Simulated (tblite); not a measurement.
Geometry relaxation, with input and output: C₃H₁₃BrSi₃ (part 1 of 3)

C₃H₁₃BrSi₃, SMILES C[SiH](C)[SiH2]C[SiH2]Br, computed with GFN2-xTB geometry optimisation, gas phase (tblite 0.8.0).

It belongs to a series of runs on one base structure; here: SiH2 inserted into a Si-C bond.

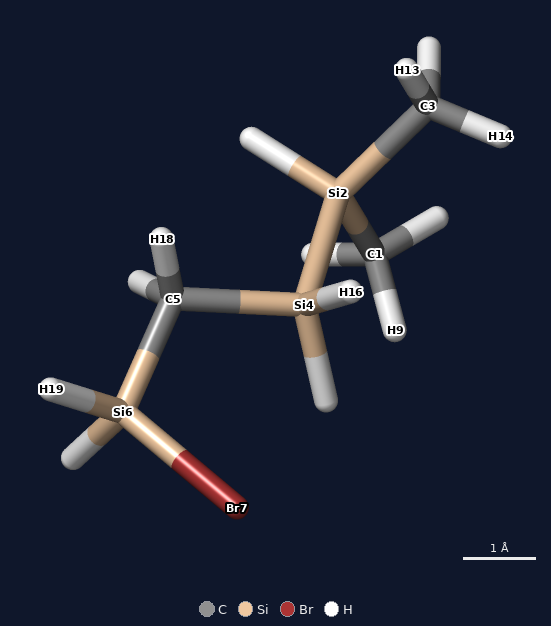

The input geometry (stick view, seen at a tilt; atoms are numbered from 1 in the order of the input). Bond lengths as drawn: Br–Si 2.26 Å, C–H 1.10 to 1.13 Å, C–Si 1.85 to 1.87 Å, H–Si 1.47 to 1.48 Å and Si–Si 2.22 Å.

### Input file
```
{"job": {"kind": "relax", "xc": "GFN2-xTB", "basis": "xTB"}, "charge": 0, "multiplicity": 1}
C     -2.054200     1.521400    -0.601900
Si    -1.433200    -0.172000    -0.193800
C     -2.602700    -1.143500     0.897000
Si     0.581900     0.062700     0.699300
C      1.781000    -0.652200    -0.543800
Si     3.484900     0.046600    -0.368200
Br     3.774600     1.026200     1.644300
H     -1.888400     1.683300    -1.673000
H     -1.500400     2.331300    -0.070100
H     -3.153800     1.648900    -0.364200
H     -1.334500    -0.902500    -1.474700
H     -3.512400    -1.318700     0.247600
H     -2.229800    -2.157300     1.146400
H     -2.931900    -0.577400     1.780400
H      0.917900     1.491100     0.870800
H      0.776400    -0.668600     1.972000
H      1.401500    -0.393300    -1.560000
H      1.762300    -1.760800    -0.388200
H      4.450500    -1.058000    -0.561500
H      3.705200     1.003400    -1.461300
```

The first line tells a small driver script what to run in tblite; the rest is the geometry in Å.

Hardware: 1 CPU thread, shared host.

Launch command:
```bash
OMP_NUM_THREADS=1 python <driver script> task.json out
```

### Log
```
step      E/eV     max force
  0    -607.38980    1.963
  1    -607.58345    0.628
  2    -607.64969    0.647
  3    -607.69947    0.733
  4    -607.77521    0.557
  5    -607.81131    0.386
  6    -607.83392    0.295
  7    -607.85331    0.336
  8    -607.87021    0.325
  9    -607.88322    0.262
 10    -607.89157    0.177
 11    -607.89680    0.168
 12    -607.90127    0.180
 13    -607.90575    0.160
 14    -607.90968    0.137
 15    -607.91303    0.147
 16    -607.91645    0.191
 17    -607.92039    0.191
 18    -607.92419    0.149
 19    -607.92726    0.134
 20    -607.92976    0.118
 21    -607.93224    0.174
 22    -607.93516    0.211
 23    -607.93838    0.170
 24    -607.94131    0.168
 25    -607.94366    0.119
 26    -607.94551    0.137
 27    -607.94712    0.134
 28    -607.94862    0.104
 29    -607.94985    0.085
 30    -607.95068    0.075
 31    -607.95136    0.075
 32    -607.95220    0.093
 33    -607.95348    0.134
 34    -607.95531    0.140
 35    -607.95722    0.089
 36    -607.95861    0.071
 37    -607.95950    0.067
 38    -607.96034    0.073
 39    -607.96142    0.072
 40    -607.96272    0.087
 41    -607.96412    0.095
 42    -607.96552    0.087
 43    -607.96684    0.091
 44    -607.96800    0.079
 45    -607.96908    0.062
 46    -607.97035    0.105
 47    -607.97208    0.122
 48    -607.97410    0.110
 49    -607.97581    0.097
 50    -607.97699    0.070
 51    -607.97800    0.084
 52    -607.97935    0.119
 53    -607.98129    0.148
 54    -607.98308    0.137
 55    -607.98439    0.157
 56    -607.98632    0.095
 57    -607.98856    0.073
 58    -607.99060    0.104
 59    -607.99247    0.107
 60    -607.99379    0.088
 61    -607.99496    0.074
 62    -607.99652    0.105
 63    -607.99938    0.223
 64    -608.00290    0.250
 65    -608.00919    0.192
 66    -608.01307    0.116
 67    -608.01455    0.134
 68    -608.01624    0.121
 69    -608.01875    0.124
 70    -608.02044    0.073
 71    -608.02149    0.050
 72    -608.02219    0.056
 73    -608.02279    0.052
 74    -608.02334    0.055
 75    -608.02381    0.040
 76    -608.02413    0.035
 77    -608.02436    0.033
 78    -608.02463    0.037
 79    -608.02502    0.043
 80    -608.02551    0.058
 81    -608.02597    0.055
 82    -608.02631    0.031
 83    -608.02656    0.039
 84    -608.02678    0.028
 85    -608.02702    0.050
 86    -608.02735    0.054
 87    -608.02785    0.061
 88    -608.02847    0.064
 89    -608.02905    0.050
 90    -608.02954    0.060
 91    -608.02999    0.056
 92    -608.03049    0.056
 93    -608.03103    0.073
 94    -608.03149    0.050
 95    -608.03183    0.052
 96    -608.03220    0.049
 97    -608.03272    0.050
 98    -608.03331    0.056
 99    -608.03369    0.044
100    -608.03391    0.033
101    -608.03407    0.028
102    -608.03426    0.034
103    -608.03451    0.041
104    -608.03478    0.037
105    -608.03503    0.042
106    -608.03528    0.041
107    -608.03553    0.031
108    -608.03577    0.032
109    -608.03594    0.027
110    -608.03607    0.025
111    -608.03619    0.025
112    -608.03633    0.034
113    -608.03645    0.028
114    -608.03654    0.020
115    -608.03662    0.017
116    -608.03671    0.024
117    -608.03680    0.024
118    -608.03689    0.017
119    -608.03700    0.022
120    -608.03713    0.040
121    -608.03731    0.053
122    -608.03750    0.045
123    -608.03763    0.022
124    -608.03772    0.023
125    -608.03783    0.028
126    -608.03800    0.043
127    -608.03825    0.046
128    -608.03851    0.044
129    -608.03871    0.030
130    -608.03885    0.028
131    -608.03899    0.029
132    -608.03915    0.031
133    -608.03933    0.031
134    -608.03951    0.034
135    -608.03970    0.037
136    -608.03992    0.034
137    -608.04017    0.038
138    -608.04043    0.039
139    -608.04067    0.043
140    -608.04086    0.039
141    -608.04100    0.036
142    -608.04115    0.031
143    -608.04136    0.029
144    -608.04155    0.039
145    -608.04176    0.036
146    -608.04195    0.035
147    -608.04207    0.024
148    -608.04215    0.022
149    -608.04221    0.019
150    -608.04229    0.022
151    -608.04241    0.028
152    -608.04253    0.028
153    -608.04265    0.023
154    -608.04274    0.020
155    -608.04281    0.019
156    -608.04289    0.022
157    -608.04298    0.021
158    -608.04309    0.026
159    -608.04323    0.028
160    -608.04338    0.035
161    -608.04352    0.031
162    -608.04364    0.036
163    -608.04375    0.041
164    -608.04387    0.036
165    -608.04405    0.028
166    -608.04421    0.024
167    -608.04437    0.028
168    -608.04456    0.037
169    -608.04484    0.056
170    -608.04520    0.059
171    -608.04557    0.042
172    -608.04580    0.032
173    -608.04589    0.037
174    -608.04606    0.029
175    -608.04616    0.020
176    -608.04627    0.014
177    -608.04632    0.019
178    -608.04636    0.015
179    -608.04639    0.010
```

### Trajectory as extended XYZ (Å, eV, eV/Å), 24 of the 180 frames kept, from step=0 to step=179
```
20
Properties=species:S:1:pos:R:3:forces:R:3 step=0 energy=-607.38980
C    -2.0542    1.5214   -0.6019   -1.0890   1.6330   0.0440
Si   -1.4332   -0.1720   -0.1938   -0.2840  -0.9080  -0.3510
C    -2.6027   -1.1435    0.8970   -1.3750  -0.7070  -0.5530
Si    0.5819    0.0627    0.6993    0.4670   0.3700   1.2650
C     1.7810   -0.6522   -0.5438   -0.4400  -0.7910  -0.5370
Si    3.4849    0.0466   -0.3682    1.0570  -0.1480  -0.3210
Br    3.7746    1.0262    1.6443    0.1760  -0.3070  -0.6180
H    -1.8884    1.6833   -1.6730   -0.3330   0.2150   0.2920
H    -1.5004    2.3313   -0.0701   -0.5240  -0.6260  -0.3430
H    -3.1538    1.6489   -0.3642    1.2500  -0.0170  -0.4430
H    -1.3345   -0.9025   -1.4747   -0.0970  -0.1020  -0.0810
H    -3.5124   -1.3187    0.2476    0.6690   0.1130   0.9080
H    -2.2298   -2.1573    1.1464   -0.2130   0.8370   0.1390
H    -2.9319   -0.5774    1.7804    0.2350  -0.5220  -0.2930
H     0.9179    1.4911    0.8708   -0.0540  -0.1060   0.1110
H     0.7764   -0.6686    1.9720    0.1110   0.2290  -0.1150
H     1.4015   -0.3933   -1.5600    0.3240  -0.5550   0.6320
H     1.7623   -1.7608   -0.3882    0.0940   0.8740  -0.5060
H     4.4505   -1.0580   -0.5615   -0.0270   0.3740   0.3590
H     3.7052    1.0034   -1.4613    0.0540   0.1450   0.4100
20
Properties=species:S:1:pos:R:3:forces:R:3 step=8 energy=-607.87021
C    -2.0942    1.5552   -0.6373   -0.1370   0.1650  -0.0420
Si   -1.4599   -0.1986   -0.2379   -0.3220  -0.0130   0.0440
C    -2.6824   -1.1653    0.8552   -0.1080  -0.0660   0.0870
Si    0.5794    0.0730    0.7703    0.1350  -0.0140   0.1000
C     1.7889   -0.6541   -0.5263    0.1040  -0.0780  -0.1100
Si    3.5489   -0.0006   -0.4496    0.1910  -0.0060   0.0290
Br    3.8680    0.9649    1.5319    0.1610  -0.0210   0.0190
H    -1.9620    1.7820   -1.6945   -0.0140   0.0250   0.1070
H    -1.5461    2.3101   -0.0694   -0.1020  -0.1180  -0.1000
H    -3.1511    1.6891   -0.4102    0.0880  -0.0660  -0.0340
H    -1.3678   -0.9412   -1.5153   -0.0420  -0.0120  -0.0120
H    -3.6173   -1.3709    0.3259    0.2110   0.0180   0.1690
H    -2.2521   -2.1172    1.1726   -0.1140   0.1010  -0.1430
H    -2.9269   -0.6230    1.7696   -0.0040   0.0100  -0.1680
H     0.9147    1.5076    0.9316   -0.0610  -0.2140   0.0630
H     0.8381   -0.6361    2.0416    0.0100   0.1680  -0.1470
H     1.4095   -0.4567   -1.5301   -0.0500   0.0780   0.0250
H     1.7930   -1.7417   -0.4482    0.0180  -0.0070   0.1210
H     4.5619   -1.0563   -0.4825   -0.0390   0.1470  -0.0560
H     3.7525    1.0905   -1.4002    0.0750  -0.0990   0.0490
20
Properties=species:S:1:pos:R:3:forces:R:3 step=16 energy=-607.91645
C    -2.1335    1.5591   -0.6518   -0.0410   0.0660  -0.0030
Si   -1.4986   -0.1950   -0.2476   -0.1370  -0.0070   0.0160
C    -2.7077   -1.1613    0.8572   -0.0410  -0.0220   0.0380
Si    0.5678    0.0457    0.7435    0.0420   0.0870   0.1650
C     1.8198   -0.6535   -0.5219   -0.0020  -0.0380  -0.0240
Si    3.5839   -0.0005   -0.4368    0.0780  -0.0110  -0.0320
Br    3.9769    0.9447    1.5345    0.0470   0.0040   0.0620
H    -1.9892    1.8109   -1.6993   -0.0150  -0.0480   0.0120
H    -1.5866    2.3004   -0.0733   -0.0610   0.0050   0.0180
H    -3.1892    1.6877   -0.4304    0.0040  -0.0430  -0.0130
H    -1.4113   -0.9459   -1.5163   -0.0300  -0.0360  -0.0810
H    -3.6483   -1.3808    0.3565    0.0540   0.0670   0.0010
H    -2.2736   -2.1136    1.1548   -0.0280   0.0460   0.0070
H    -2.9391   -0.6090    1.7651    0.0030  -0.0240  -0.0260
H     0.8970    1.4599    0.9714   -0.0050   0.0700  -0.0410
H     0.8643   -0.5907    2.0320   -0.0370  -0.0850   0.0020
H     1.4199   -0.4546   -1.5162    0.0960   0.0230  -0.0730
H     1.8208   -1.7385   -0.4259    0.0650  -0.0510   0.0270
H     4.6111   -1.0316   -0.5094   -0.0090  -0.0220  -0.0370
H     3.8106    1.0772   -1.3894    0.0150   0.0200  -0.0180
20
Properties=species:S:1:pos:R:3:forces:R:3 step=23 energy=-607.93838
C    -2.1810    1.5549   -0.6533   -0.0320   0.0440  -0.0040
Si   -1.5270   -0.1927   -0.2548    0.1650  -0.0190   0.0340
C    -2.7285   -1.1467    0.8654   -0.0400  -0.0200   0.0130
Si    0.5684    0.0494    0.7397    0.0280   0.0080  -0.0030
C     1.8638   -0.6466   -0.5054   -0.0810   0.0060   0.0340
Si    3.6314    0.0044   -0.4240    0.0190  -0.0280  -0.0210
Br    4.0845    0.9139    1.5506   -0.0060  -0.0080   0.0250
H    -2.0189    1.8033   -1.6979   -0.0060   0.0050  -0.0160
H    -1.6653    2.3086   -0.0638   -0.0160  -0.0070   0.0210
H    -3.2428    1.6652   -0.4555   -0.0270  -0.0570  -0.0120
H    -1.4752   -0.9481   -1.5323    0.0010   0.0310   0.0460
H    -3.6703   -1.3494    0.3649   -0.0320   0.0180  -0.0270
H    -2.3067   -2.1042    1.1563    0.0040  -0.0130   0.0150
H    -2.9564   -0.6009    1.7753    0.0220   0.0380   0.0280
H     0.8842    1.4754    0.9704    0.0020  -0.0980  -0.0290
H     0.8506   -0.6230    2.0258   -0.0670   0.0510  -0.1440
H     1.5027   -0.4574   -1.5186   -0.0030  -0.0130   0.0280
H     1.8779   -1.7333   -0.3995    0.0150   0.0380   0.0140
H     4.6405   -1.0330   -0.5623    0.0580  -0.0860   0.0130
H     3.8630    1.0709   -1.3840   -0.0030   0.1090  -0.0140
20
Properties=species:S:1:pos:R:3:forces:R:3 step=31 energy=-607.95136
C    -2.2151    1.5459   -0.6522   -0.0310   0.0140  -0.0020
Si   -1.5278   -0.1866   -0.2455    0.0690  -0.0150  -0.0240
C    -2.7405   -1.1317    0.8734   -0.0010   0.0090   0.0160
Si    0.5758    0.0558    0.7111    0.0370   0.0110   0.0170
C     1.9027   -0.6365   -0.4972   -0.0460  -0.0150  -0.0170
Si    3.6798    0.0021   -0.4315   -0.0400  -0.0030   0.0260
Br    4.1454    0.8761    1.5594   -0.0070  -0.0270   0.0060
H    -2.0423    1.8007   -1.6937    0.0160   0.0150   0.0040
H    -1.7391    2.3136   -0.0479   -0.0280  -0.0040   0.0100
H    -3.2846    1.6107   -0.4790   -0.0300  -0.0090   0.0010
H    -1.5058   -0.9368   -1.5208    0.0320  -0.0300  -0.0280
H    -3.6843   -1.3101    0.3652   -0.0040   0.0060   0.0240
H    -2.3383   -2.0975    1.1650   -0.0010  -0.0070  -0.0130
H    -2.9556   -0.5829    1.7851   -0.0070   0.0300   0.0200
H     0.8907    1.4733    0.9556    0.0290  -0.0100  -0.0040
H     0.8073   -0.6423    1.9850   -0.0070   0.0240  -0.0130
H     1.5474   -0.4671   -1.5149    0.0000  -0.0260  -0.0290
H     1.9193   -1.7202   -0.3699    0.0060  -0.0030  -0.0110
H     4.6689   -1.0598   -0.5880   -0.0060   0.0420  -0.0040
H     3.8908    1.1042   -1.3622    0.0200  -0.0030   0.0210
20
Properties=species:S:1:pos:R:3:forces:R:3 step=39 energy=-607.96142
C    -2.2530    1.5286   -0.6504   -0.0290   0.0410  -0.0130
Si   -1.5172   -0.1854   -0.2540    0.0290   0.0100  -0.0600
C    -2.7353   -1.1028    0.8824   -0.0220  -0.0200   0.0100
Si    0.5898    0.0728    0.6839   -0.0030  -0.0410  -0.0410
C     1.9108   -0.6459   -0.5179    0.0210  -0.0130   0.0120
Si    3.6838    0.0038   -0.4295    0.0210   0.0170   0.0640
Br    4.1656    0.8125    1.5903   -0.0490  -0.0460  -0.0270
H    -2.0557    1.8186   -1.6775    0.0090   0.0010  -0.0250
H    -1.8354    2.3050   -0.0152    0.0070  -0.0200   0.0380
H    -3.3293    1.5438   -0.5099   -0.0310  -0.0120  -0.0270
H    -1.4761   -0.9537   -1.5230   -0.0100   0.0180   0.0320
H    -3.6894   -1.2581    0.3880   -0.0360   0.0040  -0.0310
H    -2.3614   -2.0795    1.1708    0.0450  -0.0330   0.0110
H    -2.9339   -0.5484    1.7942    0.0380   0.0450   0.0330
H     0.9463    1.4761    0.9382    0.0010   0.0270  -0.0130
H     0.7738   -0.6347    1.9568    0.0520   0.0010   0.0380
H     1.5652   -0.5101   -1.5448    0.0110   0.0160   0.0310
H     1.9415   -1.7260   -0.3631   -0.0250  -0.0020   0.0050
H     4.6836   -1.0429   -0.6087   -0.0020  -0.0030  -0.0250
H     3.9212    1.1370   -1.3136   -0.0280   0.0100  -0.0110
```

Timing: the GFN2-xTB geometry optimisation behind this (20 atoms in its input) needed 7.2 s of wall time on one thread of Intel Xeon at 2.5 GHz, with a peak memory of 0.18 GiB. The machine was shared, so the time is rough.
